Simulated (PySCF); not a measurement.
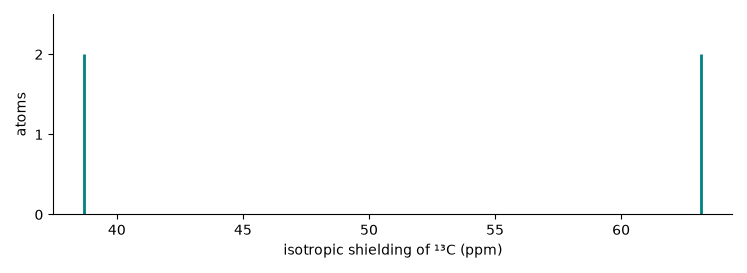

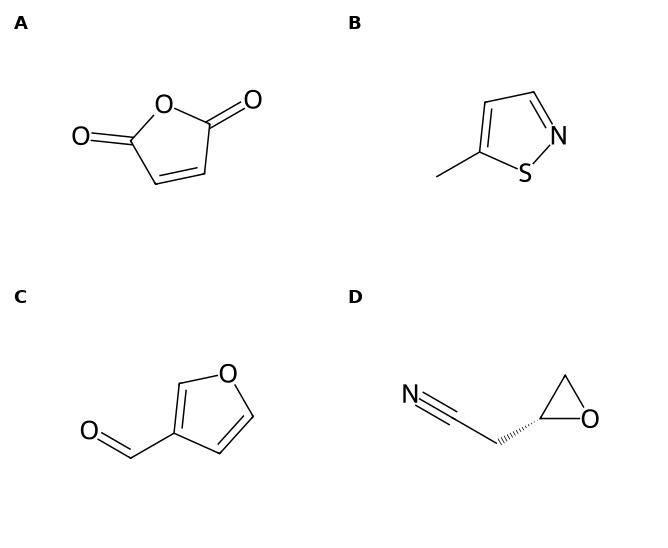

The sticks are computed shieldings of one of the molecules, for one fixed geometry (PBE0-D3(BJ)/def2-SVP) with near-equal lines merged to their mean. Low shielding means a high chemical shift. Method: GIAO PBE0/6-31G* NMR shielding, non-relativistic, gas phase (PySCF 2.14.0).

> Which molecule gives this pattern?

A, `O=C1C=CC(=O)O1`. Its 4 C atoms give lines at 38.7 (2 atoms), 63.2 (2 atoms) ppm.

Timing: 4 timed runs behind this (PBE0/6-31G* NMR shielding; inputs of 9 to 11 atoms) took 6.7 to 7.9 s of wall time each, on one thread (processor not recorded).
